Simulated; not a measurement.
# SbP5: what a guessed cell relaxes into, part 2 of 2

The task: take a trial cell of SbP5 to zero force and stress.

DFT PBE, scalar-relativistic, plane waves, PAW. Earlier steps stand in the parts before.

### 4 Final relaxation

The end of the coarse run is made exact in the group found at a tolerance of 0.06 Å and reduced to its primitive cell.

input.yaml reads:

```yaml
crystal:
  lattice:
    - [4.8055822792, 0.0, 0.0]
    - [-2.4027911396, 4.1617563338, 0.0]
    - [0.0, 0.0, 5.3354307885]
  atoms:
    - { symbol: Sb, position: [0.0, 0.0, 0.5] }
    - { symbol: P, position: [0.3333333333, 0.6666666667, 0.7147656721] }
    - { symbol: P, position: [0.6666666667, 0.3333333333, 0.7147656721] }
    - { symbol: P, position: [0.6666666667, 0.3333333333, 0.2852343279] }
    - { symbol: P, position: [0.3333333333, 0.6666666667, 0.2852343279] }
    - { symbol: P, position: [0.0, 0.0, 0.0] }
basis:
  ecutwfc: 420
kpoints:
  mp_grid: { grid: [12, 12, 8] }
hamiltonian:
  xc: pbe
scf:
  occupations: { method: gaussian, width: 0.1 }
output:
  forces: true
  stress: true
  eigenvalues: true
relax:
  adjacent_minimum: "off"
  f_tol: 0.01
  max_steps: 80
  cell: { stress_tol: 0.05 }
```

On the command line:

```
$ dft run input.yaml --threads 1 --pin off --max-ram 2560MiB --backend cpu --events-out ev --progress --plain --runs-dir out
```

The program printed:

```text
Warning: RAYON_NUM_THREADS=1 ignored (pool sized by the plan → 1); use --threads N
[... 9 set-up lines as earlier in the session ...]
Crystal: 6 atoms, lattice volume = 106.707 Å³
Basis set: ecut = 420 eV, 2021 PW (Γ), exchange–correlation on 72×72×72 points (8 copies of the dense FFT grid, shifted against one another)
Bands: 26, of which v1, the nominal top of the filled ones, is band 20 counted from 1 (19 counted from 0)
[... 1 set-up line as earlier in the session ...]
Space group: P6/mmm (ITA 191), of the structure as read, at distance tolerance 4.7e-5 Å
k-points: 95 of 1152
[... 8 set-up lines as earlier in the session ...]
SCF iter   1: F=—  HF=-10258.563624 eV  |F-HF|=—  |Δ(HF+E_count)|=         —  Δρ=3.15e-3  dr2=1.19e-2  ethr=1.77e-3  ⟨swp⟩=8.1  Hψ=13941  notcnv=0
preconditioner: auto → Kerker (q_TF=auto, 2.317 Å⁻¹)  [metal: Δε(μ)=0.011 eV  Ē_g=7.813 eV  σ=0.100 eV  W_gap=0.06  n_scr=20 (ndim 8)  ℏωp=19.7 eV  f_vac=0.000  D(μ)=3.68/eV (n_scr^D=22)]
SCF iter   2: F=—  HF=-10258.562746 eV  |F-HF|=—  |Δ(HF+E_count)|=   8.78e-4  Δρ=1.76e-3  dr2=3.65e-3  ethr=2.98e-5  ⟨swp⟩=2.2  Hψ=4006  notcnv=0  defer=1
SCF iter   3: F=—  HF=-10258.562782 eV  |F-HF|=—  |Δ(HF+E_count)|=   3.63e-5  Δρ=3.67e-4  dr2=2.44e-4  ethr=9.13e-6  ⟨swp⟩=2.5  Hψ=3705  notcnv=0  defer=1
SCF iter   4: F=—  HF=-10258.562725 eV  |F-HF|=—  |Δ(HF+E_count)|=   5.76e-5  Δρ=1.48e-4  dr2=4.75e-5  ethr=6.11e-7  ⟨swp⟩=2.3  Hψ=4299  notcnv=0  defer=1
SCF iter   5: F=—  HF=-10258.562697 eV  |F-HF|=—  |Δ(HF+E_count)|=   2.72e-5  Δρ=5.28e-5  dr2=3.01e-6  ethr=1.19e-7  ⟨swp⟩=2.2  Hψ=3614  notcnv=0  defer=1
SCF iter   6: F=—  HF=-10258.562698 eV  |F-HF|=—  |Δ(HF+E_count)|=   8.45e-7  Δρ=1.45e-5  dr2=2.78e-7  ethr=7.53e-9  ⟨swp⟩=2.0  Hψ=3589  notcnv=0  defer=1
SCF iter   7: F=-10258.562698 eV  HF=-10258.562698 eV  |F-HF|=1.10e-8  |Δ(HF+E_count)|=   5.70e-8  Δρ=3.18e-6  dr2=2.09e-8  ethr=2.50e-10  ⟨swp⟩=8.6  Hψ=12102  notcnv=0
SCF 1 converged in 7 iterations: F = -10258.562698 eV  dr2 = 2.09e-8
relax step   1: F+E_penalty+E_count = -10258.56269825 eV  Δ(F+E_penalty+E_count) = +0.000e0 eV  max|allowed force component| = 1.003e-1 eV/Å  Δτ_max = 0.0000 Å  P = +0.390 GPa  Ω = 106.707 Å³  (7 SCF iters, dr2 threshold 1.00e-7 eV, accepted)
Crystal: 6 atoms, lattice volume = 108.160 Å³
Basis set: ecut = 420 eV, 2059 PW (Γ), exchange–correlation on 72×72×72 points (8 copies of the dense FFT grid, shifted against one another)
[... 2 set-up lines as earlier in the session ...]
iter 1 solved again at ethr=4.11e-6 eV; its pass at ethr=3.10e-3 eV (dr2=1.64e-3 eV) is discarded
SCF iter   1: F=—  HF=-10258.577241 eV  |F-HF|=—  |Δ(HF+E_count)|=         —  Δρ=1.11e-3  dr2=1.68e-3  ethr=4.11e-6  ⟨swp⟩=1.9  Hψ=17416  notcnv=0
preconditioner: auto → Kerker (q_TF=auto, 2.311 Å⁻¹)  [metal: Δε(μ)=0.020 eV  Ē_g=7.780 eV  σ=0.100 eV  W_gap=0.11  n_scr=20 (ndim 8)  ℏωp=19.6 eV  f_vac=0.000  D(μ)=4.16/eV (n_scr^D=28)]
SCF iter   2: F=—  HF=-10258.577055 eV  |F-HF|=—  |Δ(HF+E_count)|=   1.87e-4  Δρ=6.52e-4  dr2=4.51e-4  ethr=4.11e-6  ⟨swp⟩=1.1  Hψ=2475  notcnv=0
SCF iter   3: F=—  HF=-10258.576968 eV  |F-HF|=—  |Δ(HF+E_count)|=   8.62e-5  Δρ=1.45e-4  dr2=4.71e-5  ethr=1.13e-6  ⟨swp⟩=2.2  Hψ=3849  notcnv=0
SCF iter   4: F=—  HF=-10258.576962 eV  |F-HF|=—  |Δ(HF+E_count)|=   5.94e-6  Δρ=3.40e-5  dr2=1.91e-6  ethr=1.18e-7  ⟨swp⟩=2.4  Hψ=3547  notcnv=0
SCF iter   5: F=-10258.576963 eV  HF=-10258.576963 eV  |F-HF|=2.62e-9  |Δ(HF+E_count)|=   7.36e-8  Δρ=6.69e-6  dr2=6.61e-8  ethr=1.50e-9  ⟨swp⟩=7.4  Hψ=11629  notcnv=0
SCF 2 converged in 5 iterations: F = -10258.576963 eV  dr2 = 6.61e-8
relax step   2: F+E_penalty+E_count = -10258.57696251 eV  Δ(F+E_penalty+E_count) = -1.426e-2 eV  max|allowed force component| = 7.200e-2 eV/Å  Δτ_max = 0.0225 Å  P = -0.129 GPa  Ω = 108.160 Å³  energy of the carried Pulay correction = -2.965e-4 eV  (5 SCF iters, dr2 threshold 6.00e-7 eV, accepted)
Crystal: 6 atoms, lattice volume = 108.278 Å³
iter 1 solved again at ethr=6.76e-7 eV; its pass at ethr=3.10e-3 eV (dr2=2.70e-4 eV) is discarded
SCF iter   1: F=—  HF=-10258.578058 eV  |F-HF|=—  |Δ(HF+E_count)|=         —  Δρ=3.61e-4  dr2=2.98e-4  ethr=6.76e-7  ⟨swp⟩=2.9  Hψ=14752  notcnv=0
preconditioner: auto → Kerker (q_TF=auto, 2.311 Å⁻¹)  [metal: Δε(μ)=0.004 eV  Ē_g=7.787 eV  σ=0.100 eV  W_gap=0.02  n_scr=22 (ndim 8)  ℏωp=19.5 eV  f_vac=0.000  D(μ)=4.07/eV (n_scr^D=22)]
SCF iter   2: F=—  HF=-10258.577994 eV  |F-HF|=—  |Δ(HF+E_count)|=   6.39e-5  Δρ=1.91e-4  dr2=5.17e-5  ethr=6.76e-7  ⟨swp⟩=1.4  Hψ=2555  notcnv=0
SCF iter   3: F=—  HF=-10258.577982 eV  |F-HF|=—  |Δ(HF+E_count)|=   1.20e-5  Δρ=6.33e-5  dr2=9.08e-6  ethr=1.29e-7  ⟨swp⟩=2.5  Hψ=3782  notcnv=0
SCF iter   4: F=—  HF=-10258.577980 eV  |F-HF|=—  |Δ(HF+E_count)|=   1.71e-6  Δρ=1.36e-5  dr2=4.18e-7  ethr=2.27e-8  ⟨swp⟩=2.1  Hψ=3312  notcnv=0
SCF iter   5: F=-10258.577980 eV  HF=-10258.577980 eV  |F-HF|=9.37e-9  |Δ(HF+E_count)|=   2.44e-8  Δρ=3.58e-6  dr2=2.68e-8  ethr=8.10e-10  ⟨swp⟩=6.1  Hψ=10661  notcnv=0
SCF 3 converged in 5 iterations: F = -10258.577980 eV  dr2 = 2.68e-8
relax step   3: F+E_penalty+E_count = -10258.57798015 eV  Δ(F+E_penalty+E_count) = -1.018e-3 eV  max|allowed force component| = 3.432e-2 eV/Å  Δτ_max = 0.0065 Å  P = +0.030 GPa  Ω = 108.278 Å³  energy of the carried Pulay correction = -3.205e-4 eV  (5 SCF iters, dr2 threshold 3.24e-7 eV, accepted)
Crystal: 6 atoms, lattice volume = 108.924 Å³
Basis set: ecut = 420 eV, 2119 PW (Γ), exchange–correlation on 72×72×72 points (8 copies of the dense FFT grid, shifted against one another)
iter 1 solved again at ethr=1.96e-6 eV; its pass at ethr=3.10e-3 eV (dr2=7.84e-4 eV) is discarded
SCF iter   1: F=—  HF=-10258.578964 eV  |F-HF|=—  |Δ(HF+E_count)|=         —  Δρ=6.49e-4  dr2=8.71e-4  ethr=1.96e-6  ⟨swp⟩=2.9  Hψ=15093  notcnv=0
preconditioner: auto → Kerker (q_TF=auto, 2.309 Å⁻¹)  [metal: Δε(μ)=0.030 eV  Ē_g=7.771 eV  σ=0.100 eV  W_gap=0.17  n_scr=22 (ndim 8)  ℏωp=19.5 eV  f_vac=0.000  D(μ)=3.76/eV (n_scr^D=22)]
SCF iter   2: F=—  HF=-10258.578848 eV  |F-HF|=—  |Δ(HF+E_count)|=   1.16e-4  Δρ=3.82e-4  dr2=3.02e-4  ethr=1.96e-6  ⟨swp⟩=1.0  Hψ=2470  notcnv=0
SCF iter   3: F=—  HF=-10258.578784 eV  |F-HF|=—  |Δ(HF+E_count)|=   6.39e-5  Δρ=3.50e-5  dr2=2.27e-6  ethr=7.55e-7  ⟨swp⟩=2.4  Hψ=3493  notcnv=0
SCF iter   4: F=—  HF=-10258.578766 eV  |F-HF|=—  |Δ(HF+E_count)|=   1.85e-5  Δρ=8.60e-6  dr2=7.70e-8  ethr=5.68e-9  ⟨swp⟩=2.2  Hψ=3895  notcnv=0
iter 5 did not close the SCF: its close was put off for the readings that it lacked (scf_convergence_deferred on its scf_iter line)
SCF iter   5: F=-10258.578766 eV  HF=-10258.578766 eV  |F-HF|=3.38e-9  |Δ(HF+E_count)|=   1.14e-8  Δρ=1.79e-6  dr2=8.55e-9  ethr=1.92e-10  ⟨swp⟩=2.7  Hψ=4370  notcnv=0
SCF iter   6: F=-10258.578766 eV  HF=-10258.578766 eV  |F-HF|=3.82e-10  |Δ(HF+E_count)|=  4.87e-10  Δρ=6.63e-7  dr2=8.65e-10  ethr=2.14e-11  ⟨swp⟩=3.6  Hψ=10730  notcnv=0
SCF 4 converged in 6 iterations: F = -10258.578766 eV  dr2 = 8.65e-10
relax step   4: F+E_penalty+E_count = -10258.57876590 eV  Δ(F+E_penalty+E_count) = -7.857e-4 eV  max|allowed force component| = 2.315e-3 eV/Å  Δτ_max = 0.0082 Å  P = -0.041 GPa  Ω = 108.924 Å³  energy of the carried Pulay correction = -4.509e-4 eV  (6 SCF iters, dr2 threshold 1.56e-7 eV, accepted)
Crystal: 6 atoms, lattice volume = 108.920 Å³
Basis set: ecut = 420 eV, 2107 PW (Γ), exchange–correlation on 72×72×72 points (8 copies of the dense FFT grid, shifted against one another)
iter 1 solved again at ethr=2.45e-7 eV; its pass at ethr=3.10e-3 eV (dr2=9.81e-5 eV) is discarded
SCF iter   1: F=—  HF=-10258.579082 eV  |F-HF|=—  |Δ(HF+E_count)|=         —  Δρ=2.72e-4  dr2=1.32e-4  ethr=2.45e-7  ⟨swp⟩=3.1  Hψ=15483  notcnv=0
preconditioner: auto → Kerker (q_TF=auto, 2.309 Å⁻¹)  [metal: Δε(μ)=0.014 eV  Ē_g=7.772 eV  σ=0.100 eV  W_gap=0.08  n_scr=20 (ndim 8)  ℏωp=19.5 eV  f_vac=0.000  D(μ)=3.62/eV (n_scr^D=22)]
SCF iter   2: F=—  HF=-10258.579043 eV  |F-HF|=—  |Δ(HF+E_count)|=   3.92e-5  Δρ=1.64e-4  dr2=4.94e-5  ethr=2.45e-7  ⟨swp⟩=1.0  Hψ=2471  notcnv=0
SCF iter   3: F=—  HF=-10258.579031 eV  |F-HF|=—  |Δ(HF+E_count)|=   1.26e-5  Δρ=1.48e-5  dr2=3.24e-7  ethr=1.24e-7  ⟨swp⟩=2.1  Hψ=3697  notcnv=0
iter 4 did not close the SCF: its close was put off for the readings that it lacked (scf_convergence_deferred on its scf_iter line)
SCF iter   4: F=-10258.579031 eV  HF=-10258.579031 eV  |F-HF|=1.09e-8  |Δ(HF+E_count)|=   3.43e-9  Δρ=2.69e-6  dr2=1.69e-8  ethr=8.11e-10  ⟨swp⟩=2.0  Hψ=3854  notcnv=0
iter 5 did not close the SCF: its close was put off for the readings that it lacked (scf_convergence_deferred on its scf_iter line)
SCF iter   5: F=-10258.579031 eV  HF=-10258.579031 eV  |F-HF|=3.24e-10  |Δ(HF+E_count)|=   2.35e-9  Δρ=7.52e-7  dr2=8.23e-10  ethr=4.24e-11  ⟨swp⟩=2.7  Hψ=4188  notcnv=0
SCF iter   6: F=-10258.579031 eV  HF=-10258.579031 eV  |F-HF|=2.73e-11  |Δ(HF+E_count)|=  8.91e-11  Δρ=2.07e-7  dr2=6.36e-11  ethr=2.06e-12  ⟨swp⟩=2.5  Hψ=9313  notcnv=0
SCF 5 converged in 6 iterations: F = -10258.579031 eV  dr2 = 6.36e-11
relax step   5: F+E_penalty+E_count = -10258.57903061 eV  Δ(F+E_penalty+E_count) = -2.647e-4 eV  max|allowed force component| = 9.551e-3 eV/Å  Δτ_max = 0.0001 Å  P = +0.034 GPa  Ω = 108.920 Å³  energy of the carried Pulay correction = -4.501e-4 eV  (6 SCF iters, dr2 threshold 1.72e-7 eV, accepted)
Basis set: ecut = 420 eV, 2107 PW (Γ), exchange–correlation on 72×72×80 points (8 copies of the dense FFT grid, shifted against one another)
[... 1 set-up line as earlier in the session ...]
iter 1 solved again at ethr=3.96e-7 eV; its pass at ethr=3.10e-3 eV (dr2=1.58e-4 eV) is discarded
SCF iter   1: F=—  HF=-10258.579554 eV  |F-HF|=—  |Δ(HF+E_count)|=         —  Δρ=2.36e-5  dr2=6.66e-8  ethr=3.96e-7  ⟨swp⟩=3.4  Hψ=20220  notcnv=0
eigensolver tolerance schedule: the retry pair's looser diagonalisation over-reported the residual by 2377.55 of it (diagonalisation noise at 0.44 of the residual, at the tolerance the schedule requests for it); recorded, not acted on — ethr = c·dr2/N_el stays at c = 1.0e-1
preconditioner: auto → Kerker (q_TF=auto, 2.309 Å⁻¹)  [metal: Δε(μ)=0.026 eV  Ē_g=7.770 eV  σ=0.100 eV  W_gap=0.14  n_scr=20 (ndim 8)  ℏωp=19.5 eV  f_vac=0.000  D(μ)=3.62/eV (n_scr^D=22)]
SCF iter   2: F=—  HF=-10258.579550 eV  |F-HF|=—  |Δ(HF+E_count)|=   4.44e-6  Δρ=1.20e-5  dr2=1.56e-8  ethr=1.66e-10  ⟨swp⟩=3.0  Hψ=5556  notcnv=0
SCF iter   3: F=—  HF=-10258.579550 eV  |F-HF|=—  |Δ(HF+E_count)|=   1.52e-7  Δρ=2.68e-6  dr2=1.17e-9  ethr=3.91e-11  ⟨swp⟩=2.0  Hψ=3950  notcnv=0
SCF iter   4: F=—  HF=-10258.579550 eV  |F-HF|=—  |Δ(HF+E_count)|=   6.62e-9  Δρ=2.90e-7  dr2=7.78e-11  ethr=2.91e-12  ⟨swp⟩=2.0  Hψ=4421  notcnv=0
iter 5 did not close the SCF: its close was put off for the readings that it lacked (scf_convergence_deferred on its scf_iter line)
SCF iter   5: F=-10258.579550 eV  HF=-10258.579550 eV  |F-HF|=3.64e-12  |Δ(HF+E_count)|=  3.64e-12  Δρ=4.94e-8  dr2=3.85e-12  ethr=1.00e-12  ⟨swp⟩=1.1  Hψ=2487  notcnv=0
SCF iter   6: F=-10258.579550 eV  HF=-10258.579550 eV  |F-HF|=1.82e-12  |Δ(HF+E_count)|=  9.09e-12  Δρ=1.37e-8  dr2=1.73e-13  ethr=1.00e-12  ⟨swp⟩=5.0  Hψ=11386  notcnv=0
SCF 6 converged in 6 iterations: F = -10258.579550 eV  dr2 = 1.73e-13
relax step   6: F+E_penalty+E_count = -10258.57955001 eV  Δ(F+E_penalty+E_count) = -5.194e-4 eV  max|allowed force component| = 9.410e-3 eV/Å  Δτ_max = 0.0000 Å  P = +0.041 GPa  Ω = 108.920 Å³  stress off target by 4.77e-2 GPa  SCF on the basis re-selected at this cell (its energy is not comparable with the rows above)  (6 SCF iters)
basis re-selected at this cell: Δ(F+E_penalty+E_count) = -5.194e-4 eV, ΔP = +0.007 GPa vs the last step (what re-selecting the basis moved, of the pressure what is left beyond the Pulay correction that the steps carried, after the strain that the cell walked since its last selection, with what the two solves' SCF thresholds leave and, on support functions, any second-order correction that the steps lacked; it is no measure of the basis error at this ecutwfc). The dense FFT grid was sized anew with the basis: this SCF ran on 36×36×40 points, the steps before it on 36×36×36, so part of this shift can come from that change (see relax.cell in the input reference). This SCF's stress stands 4.77e-2 GPa from its target on what of the cell is left free (relax.cell.stress_tol is 5.00e-2 GPa) and its largest allowed force component is 9.41e-3 eV/Å (relax.f_tol is 1.00e-2 eV/Å): within both
SCF converged after 6 iterations
Free energy (F): -10258.579550 eV
Harris-Foulkes:  -10258.579550 eV  (|F-HF|=1.82e-12)
Internal energy: -10258.561435 eV  (E = F + TS)
E sigma→0 (E₀):  -10258.570492 eV
Entropy (-TS):   -0.018115 eV (-3.019 meV/atom)
Fermi energy:    9.696385 eV
--- Per-component energies (eV) ---
  E_band       = -84.100503
  E_kinetic    = 548.991708
  E_local      = -2048.876212  (includes V_loc(G=0)·N_el)
  E_nonlocal   = 531.074440
  E_hartree    = 905.595344
  E_xc         = -441.894622
  E_vxc        = -395.332661  (∫ρ·V_xc dr)
  E_paw        = -7421.309609  (= ΣΔE_a)
  E_vpaw       = -531.148477  (= ΣTr[D̂ρ^β])
  E_aug_tail   = 0.000016  (compensation charges beyond the density's cutoff)
  E_ewald      = -2332.142500
  E_smearing   = -0.018115  (= −TS)
  E_closure    = 0.000000  (closes the sum)
  Σ components = -10258.579550   (vs F -10258.579550, Δ=0.00e0)
--- Forces (eV/Å), atoms counted from 1 ---
  atom   1  Sb     0.00000000     0.00000000     0.00000000
  atom   2  P      0.00000000     0.00000000     0.00941004
  atom   3  P     -0.00000000    -0.00000000     0.00941004
  atom   4  P     -0.00000000    -0.00000000    -0.00941004
  atom   5  P      0.00000000     0.00000000    -0.00941004
  atom   6  P     -0.00000000     0.00000000     0.00000000
  max |Σ_I F_I| component: 2.08e-17 eV/Å
--- Stress (GPa, compression-positive) ---
        0.047730       0.000000       0.000000
        0.000000       0.047730       0.000000
        0.000000       0.000000       0.027398
  P = ⅓ Tr σ = 0.0410 GPa (0.410 kbar)
--- Band table (eV; the first three rows and the last of 95) ---
  k-point 0: bands = ["-19.8185", "-19.8185", "-19.7703", "-19.7703", "-19.7700", "-5.3841", "-0.7383", "-0.3579", "-0.1207", "2.1101", "4.2186", "4.5682", "4.5682", "4.9268", "4.9268", "5.9914", "6.3479", "7.2047", "7.7214", "7.7214", "9.5126", "9.5126", "10.2559", "10.2559", "13.3907", "13.5997"]
  k-point 1: bands = ["-19.8185", "-19.8185", "-19.7703", "-19.7703", "-19.7698", "-5.3389", "-1.2576", "-0.3316", "0.3199", "2.2776", "4.0134", "4.6045", "4.6045", "4.9857", "4.9857", "5.2801", "7.3030", "7.5343", "7.5960", "7.5960", "8.8510", "8.8510", "10.9995", "10.9995", "12.5040", "13.8866"]
  k-point 2: bands = ["-19.8185", "-19.8185", "-19.7703", "-19.7703", "-19.7695", "-5.2174", "-1.9335", "-0.2644", "0.8296", "2.5168", "3.6084", "4.7008", "4.7008", "4.9442", "5.1504", "5.1504", "7.3050", "7.3050", "8.0495", "8.0495", "8.2948", "8.5007", "10.9936", "12.0250", "12.0250", "14.6699"]
  k-point 94: bands = ["-19.8178", "-19.8178", "-19.7710", "-19.7710", "-19.7677", "-2.7997", "-2.7997", "-1.3127", "-0.8112", "0.1031", "0.1031", "6.2888", "6.2888", "6.6237", "6.8007", "7.6452", "7.6452", "8.1315", "8.1315", "9.3548", "10.1265", "10.1265", "10.7247", "11.6992", "13.3583", "13.3583"]
--- Relaxed structure (5 steps of the walk, 5 accepted, 1 SCFs on fresh bases) ---
  F+E_penalty+E_count = -10258.57955001 eV   max|allowed force component| = 9.410e-3 eV/Å   (the final SCF, on the basis selected at the relaxed cell)
  cell:  # Å, volume = 108.9204 Å³
    - [4.811396285404331, 8.325516112068421e-33, 5.203447570042758e-34]
    - [-2.4056981427021653, 4.166791410834233, 4.246145404415301e-33]
    - [-2.022007212748859e-33, 5.777163464996739e-33, 5.432956398932319]
  atoms:
    - { symbol: Sb, position: [5.502055746909868e-34, -3.374354011029268e-36, 0.5] }
    - { symbol: P, position: [0.33333333333333337, 0.6666666666666667, 0.7077631631127916] }
    - { symbol: P, position: [0.6666666666666667, 0.33333333333333337, 0.7077631631127916] }
    - { symbol: P, position: [0.6666666666666667, 0.33333333333333337, 0.2922368368872085] }
    - { symbol: P, position: [0.33333333333333337, 0.6666666666666667, 0.2922368368872085] }
    - { symbol: P, position: [-7.486299078104107e-34, -7.953834454569348e-35, 8.12831964625909e-20] }
```

Wall time 1.9 min (1 thread of Intel Xeon at 2.70GHz, shared host); peak memory 0.54 GiB.

The steps of the relaxation:

| step | energy from step 1 (eV/cell) | largest force component (eV/Å) | pressure (GPa) | volume (Å³) |
| --- | --- | --- | --- | --- |
| 1 | 0.0000 | 0.1003 | 0.39 | 106.71 |
| 2 | -0.0143 | 0.0720 | -0.13 | 108.16 |
| 3 | -0.0153 | 0.0343 | 0.03 | 108.28 |
| 4 | -0.0161 | 0.0023 | -0.04 | 108.92 |
| 5 | -0.0163 | 0.0096 | 0.03 | 108.92 |
| 6 | -0.0169 | 0.0094 | 0.04 | 108.92 |

Step 1 is the start. Step 6 repeats the geometry before it on a plane-wave basis chosen anew for that cell, so its energy need not be comparable with the rows above.

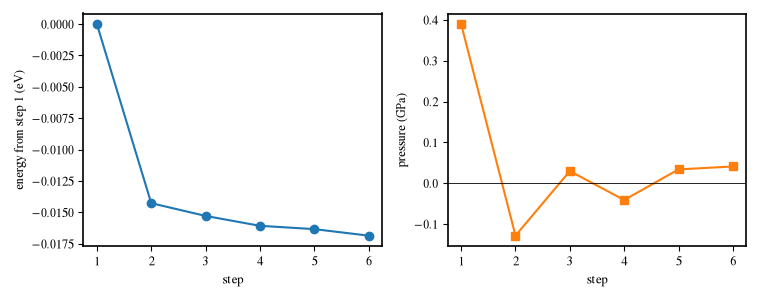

Energy and pressure along the relaxation.

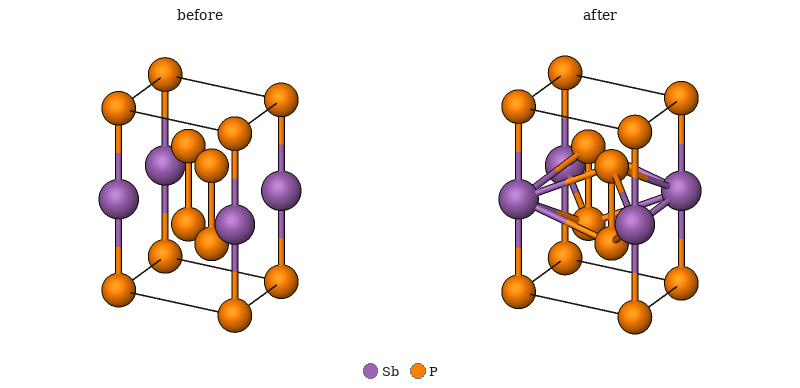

The structure before (left) and after (right) the relaxation, drawn at the same scale.

|  | before | after | change |
| --- | --- | --- | --- |
| a (Å) | 4.806 | 4.811 | +0.1 % |
| b (Å) | 4.806 | 4.811 | +0.1 % |
| c (Å) | 5.335 | 5.433 | +1.8 % |
| volume (Å³/atom) | 17.78 | 18.15 | +2.1 % |
| shortest distance (Å) | 2.292 | 2.258 | -1.5 % |
| space group (0.01 Å) | P6/mmm | P6/mmm | same |

The run keeps the 24 symmetry operations of the start, so it could not have lowered the symmetry.

### 5 Variant: ecutrho_ratio 4, dr2_threshold 1.0e-06

Changes to input.yaml since step 4:

```diff
@@ -14,2 +14,3 @@
   ecutwfc: 420
+  ecutrho_ratio: 4
 kpoints:
@@ -20,6 +21,7 @@
   occupations: { method: gaussian, width: 0.1 }
+  convergence: { dr2_threshold: 1.0e-06 }
 output:
   forces: true
+  eigenvalues: true
   stress: true
-  eigenvalues: true
 relax:
```

On the command line:

```
$ dft run input.yaml --threads 1 --pin off --max-ram 2560MiB --backend cpu --events-out ev --progress --plain --runs-dir out
```

The program printed, cut to the lines that bear on the results:

```text
Warning: scf.convergence.dr2_threshold = 1e-6 eV is looser than this run's default, which is 1e-7 eV or tighter. The error in the forces grows as the threshold's square root, so leave the key out unless less accurate forces are enough
Warning: relax.cell: scf.convergence.dr2_threshold = 1e-6 eV is looser than the 6e-10 eV advised for a relaxation that steers and ends on the stress (1e-10 eV for each atom of the cell: 6). What an SCF threshold leaves in a stress goes as its square root, and in the free energy as the [...]
Warning: RAYON_NUM_THREADS=1 ignored (pool sized by the plan → 1); use --threads N
[...]
[... 1 set-up line as earlier in the session ...]
[...]
  cell:  # Å, volume = 108.9209 Å³
    - [4.811406836260789, -1.248827416810263e-32, -1.691120460263898e-33]
    - [-2.4057034181303947, 4.166800548143958, -3.6607575527854894e-33]
    - [-1.5887199528741034e-33, -5.777163464996739e-33, 5.432957191765169]
  atoms:
    - { symbol: Sb, position: [-3.468860296219191e-34, -4.399514896285031e-34, 0.5] }
    - { symbol: P, position: [0.3333333333333333, 0.6666666666666666, 0.7077619833254016] }
    - { symbol: P, position: [0.6666666666666666, 0.3333333333333333, 0.7077619833254016] }
    - { symbol: P, position: [0.6666666666666666, 0.3333333333333333, 0.29223801667459837] }
    - { symbol: P, position: [0.3333333333333333, 0.6666666666666666, 0.29223801667459837] }
    - { symbol: P, position: [-1.284832558358673e-33, -2.4520305813480486e-34, -4.335103811338181e-19] }
```

It took 1.8 min on 1 thread of Intel Xeon at 2.70GHz, shared host; peak memory 0.54 GiB.

```
    run     ending  energy change  pressure (GPa)  gap (eV)  force (eV/Å)  cycles     time
 step 4  converged              0             0.0      0.00          0.01       -  1.9 min
variant  converged   0.0 meV/atom             0.0      0.00          0.01       -  1.8 min
```

With the changed convergence setting the energy agrees within 0.5 meV/atom.

### 6 Results

This closing draws on all 2 parts. Changes of volume or cell count from the first structure of part 1.

| quantity | value |
| --- | --- |
| symmetry at the end (tolerance 0.05 Å) | space group P6/mmm (No. 191) |
| conventional cell | a = 4.811 Å, b = 4.811 Å, c = 5.433 Å, α = 90.00°, β = 90.00°, γ = 120.00° |
| volume | 18.15 Å³/atom |
| energy over the elements, black P | +0.71 eV/atom |
| gap on the mesh | none (metal) |

What this shows: The space group P6/mmm (No. 191) is kept, and the volume per atom shrinks by 28.5 % from the first guess. The formation energy is positive, so the separate elements lie lower. No finished test with a distortion of lower symmetry is shown, so the end may be a saddle point. The runs treat Sb without spin-orbit coupling.
